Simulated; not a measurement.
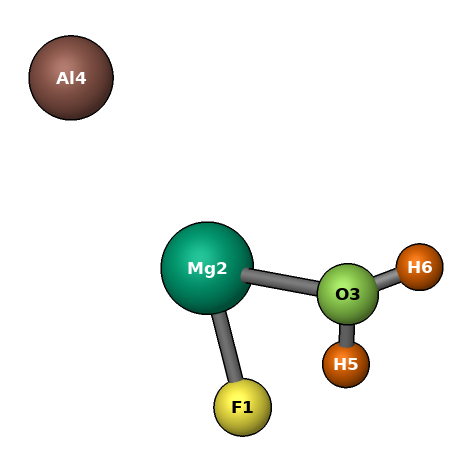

The questions are on Mulliken charges. The geometry was computed by an optimisation with PBE0-D4/def2-TZVP. No frequency run is at hand to confirm it as a minimum. Level of theory: RKS PBE0-D4/def2-TZVP.

Give the Mulliken charges atom by atom.

```
atom  value (e)
  F1      −0.62
 Mg2       0.46
  O3      −0.63
 Al4       0.07
  H5       0.38
  H6       0.34
```

Mulliken values depend strongly on the basis set and can even reverse the polarity of a bond.

The PBE0-D4/def2-TZVP run behind this (6 atoms in its input) needed 27 s on 2 threads of Arm Neoverse V2. The host was shared with other jobs. The program was a development build.
